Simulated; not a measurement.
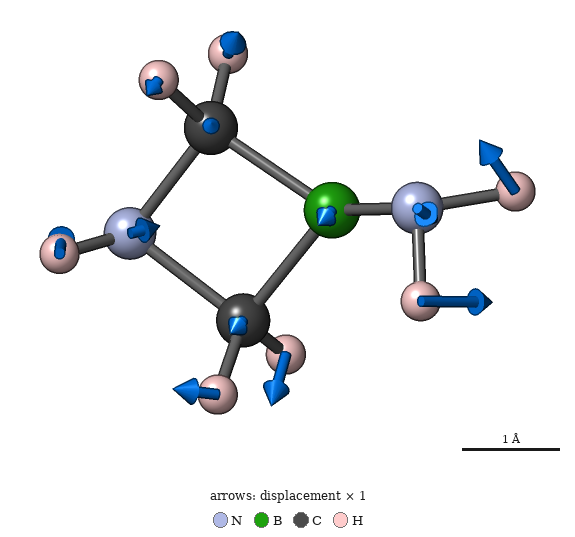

This is a relaxation of C2H7BN2 (coarse preliminary run). The starting structure is drawn; blue arrows show the displacements, at their true length. The two geometries are superimposed by the best rigid fit.

The picture is a ball-and-stick view, seen at a tilt.

The start comes from a force field.

Method: RKS PBE-D4/def2-SVP.

Input
```yaml
crystal:
  periodic: [false, false, false]
  atoms:
    - {symbol: N, position_ang: [-1.186800, 1.593600, 0.017600]}
    - {symbol: B, position_ang: [-0.612000, 0.259600, 0.158600]}
    - {symbol: C, position_ang: [0.520900, -0.326700, 1.077600]}
    - {symbol: N, position_ang: [1.187400, -1.192000, 0.076000]}
    - {symbol: C, position_ang: [0.098800, -0.767100, -0.872000]}
    - {symbol: H, position_ang: [-2.252900, 1.546300, 0.213400]}
    - {symbol: H, position_ang: [-1.129900, 1.902400, -0.998400]}
    - {symbol: H, position_ang: [0.180700, -0.900100, 1.932300]}
    - {symbol: H, position_ang: [1.273500, 0.475000, 1.464400]}
    - {symbol: H, position_ang: [2.040300, -0.812000, -0.200500]}
    - {symbol: H, position_ang: [0.516200, -0.244200, -1.722100]}
    - {symbol: H, position_ang: [-0.559400, -1.590000, -1.112900]}
basis:
  gaussian: {orbitals: def2-SVP}
hamiltonian: {xc: pbe, dispersion: d4}
relax: {f_tol: 0.03, max_steps: 200}
```

Q: Which element moves most?

A: Hydrogen: up to 0.99 Å, against 0.44 Å for nitrogen.

Q: What happened in the run?

A: H7 moves most after the best rigid fit: 0.99 Å. Largest moves by element: H 0.99 Å, N 0.44 Å, B 0.29 Å, C 0.28 Å. Near-neighbour distances that change, for instance: N1–B2 1.459 → 1.392 Å, N1–H6 1.085 → 1.021 Å, N4–H10 0.974 → 1.028 Å, C3–H9 1.166 → 1.121 Å. Among the angles between lasting bonds that change: B2–N1–H6 109.3° → 123.2°, B2–N1–H7 109.7° → 123.2°, B2–C3–N4 98.4° → 85.7°. Among other motions, torsion angles change about N4–C5 by about 30°, C3–N4 by about 30°. After 12 geometry steps the energy has fallen by 183.5 kJ/mol. Largest force component: 4 eV/Å at the start, 0.017 eV/Å at the end.

Cost: a run of the calculation behind this (12 atoms in its input) needed 14 s on 4 threads of Arm Neoverse V1. Command: `dft run in.yaml --threads 4 --pin off --events-out ev --progress --plain --max-ram 10444MiB`. The host was shared, and the program was a development build.
